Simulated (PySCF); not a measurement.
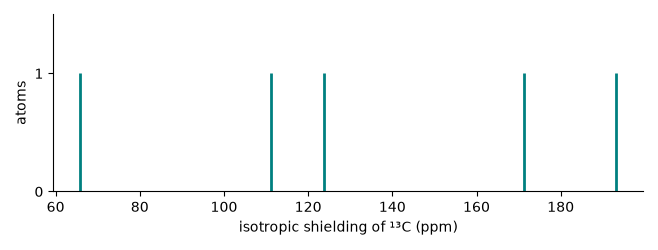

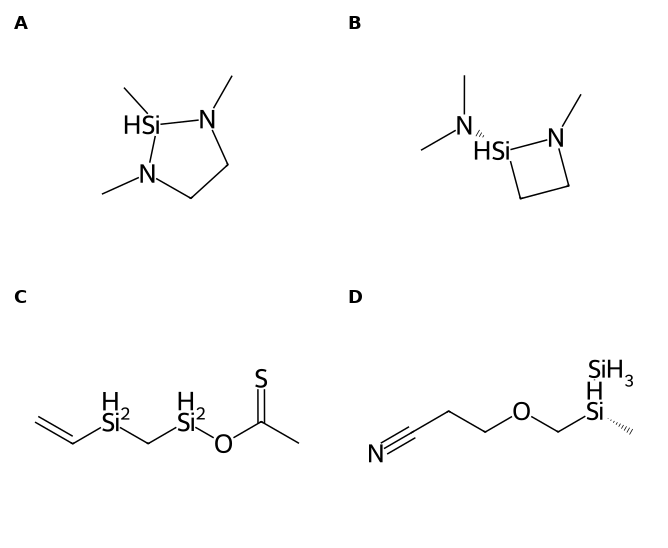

The sticks are computed shieldings of one of the molecules, for one fixed geometry (GFN2-xTB) with near-equal lines merged to their mean. Low shielding means a high chemical shift. Method: GIAO PBE0/pcSseg-1 NMR shielding, non-relativistic, gas phase (PySCF 2.14.0).

Question: Match the spectrum to a structure.

Answer: D, `C[Si@@H]([SiH3])COCCC#N`. Its 5 C atoms give lines at 65.8, 111.3, 123.7, 171.2, 193.2 ppm.

The geometry is semi-empirical. Around Si such bond lengths and angles can be off by a tenth of an ångström or more and by several degrees, and values that hang on the shape move with them.

Cost: 4 timed runs behind this (PBE0/pcSseg-1 NMR shielding; inputs of 21 to 22 atoms) took 75 s to 2 min of wall time each, on one thread of Arm Neoverse N1. The hosts were shared with other jobs.
